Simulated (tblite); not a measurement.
**C5H9O2PSi2: frequency calculation**

The run: frequency calculation of C5H9O2PSi2. Method and program: GFN2-xTB harmonic vibrations, gas phase (tblite 0.8.0).

It belongs to a series of runs on one base structure; here: H on C replaced by CHO.

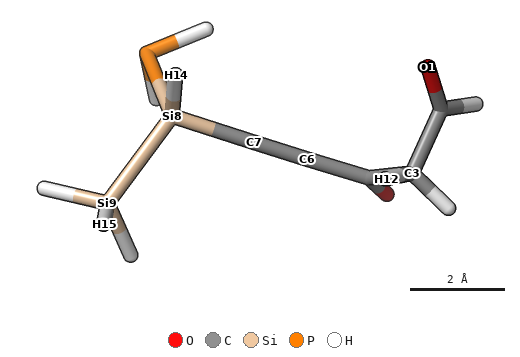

The structure as given in the input (stick view, seen at a tilt; atoms are numbered from 1 in the order of the input).

**Input**
```
{"job": {"kind": "ir", "xc": "GFN2-xTB", "basis": "xTB"}, "charge": 0, "multiplicity": 1}
O      3.606893     0.969354     1.578124
C      3.677073     0.844516     0.390360
C      3.094463    -0.305830    -0.389256
C      1.868645     0.246317    -1.121715
O      1.937890     0.781763    -2.199742
C      0.663350     0.092238    -0.370679
C     -0.352564    -0.031599     0.278641
Si    -1.972854    -0.114623     1.186504
Si    -3.265129    -1.829680     0.278381
P     -2.975228     1.898540     1.011695
H      4.164554     1.602163    -0.249864
H      2.806808    -1.111247     0.285867
H      3.817648    -0.639152    -1.134036
H     -1.576715    -0.233686     2.599280
H     -2.959659    -3.090594     0.954288
H     -4.693102    -1.557224     0.449044
H     -3.009208    -2.011184    -1.151412
H     -1.799833     2.625581     0.998110
H     -3.042835     1.873597    -0.370726
```

The first line tells a small driver script what to run in tblite; the rest is the geometry in Å.

Run as:
```bash
OMP_NUM_THREADS=1 python <driver script> task.json out
```

**What the program printed**
```
mode    cm-1     km/mol
  1       7.8      0.09
  2      12.4      3.05
  3      16.6      0.14
  4      39.1      0.65
  5      53.8      1.04
  6      72.3      8.95
  7      84.4      8.50
  8      92.5      5.55
  9     122.4      6.59
 10     139.0      1.67
 11     220.0     15.93
 12     245.0     11.46
 13     303.8     23.28
 14     329.3     12.61
 15     400.3     29.72
 16     438.0     14.65
 17     449.0     13.33
 18     487.1     11.39
 19     491.6      3.37
 20     522.1      2.45
 21     561.6    248.45
 22     601.6     22.35
 23     605.7    129.00
 24     663.2      9.45
 25     679.4     86.01
 26     719.4    105.35
 27     771.8    552.66
 28     792.4    126.18
 29     798.0    129.03
 30     846.8     23.36
 31     931.4      6.32
 32     949.7     81.59
 33    1022.7     21.36
 34    1078.0    357.61
 35    1147.5      9.00
 36    1174.3    167.44
 37    1199.3     98.23
 38    1365.0     28.63
 39    1420.7      6.14
 40    1724.0    591.57
 41    1789.3    255.34
 42    2166.1    154.21
 43    2231.0    137.40
 44    2256.5    112.19
 45    2257.7    299.43
 46    2264.5    334.41
 47    2305.4    193.33
 48    2392.5    125.52
 49    2794.8     99.96
 50    2998.6      0.58
 51    3021.4     13.90
```

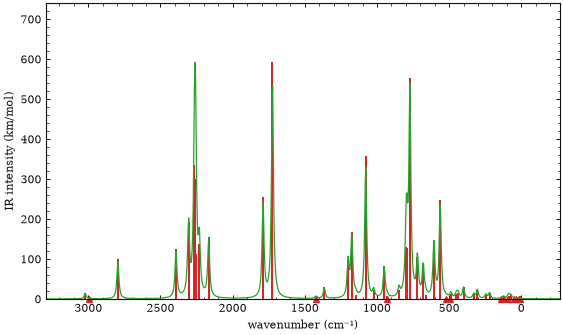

Harmonic infrared spectrum, unscaled: sticks (degenerate modes added up, dark ones marked on the axis) with a Lorentzian envelope of 16 cm⁻¹ full width, scaled to the tallest stick. 51 modes from 8 to 3021 cm⁻¹, none imaginary. The strongest line is at 1724 cm⁻¹ (592 km/mol).

**Results in brief**

- outcome: converged
- total energy: −796.7984 eV
- zero-point energy: 71.5590 kcal/mol
- hardware: 1 CPU thread, shared host
- wall time: 2.1 s
- peak memory: 0.18 GiB

Hardware: one thread of Arm Neoverse N1. The machine was shared with other jobs.
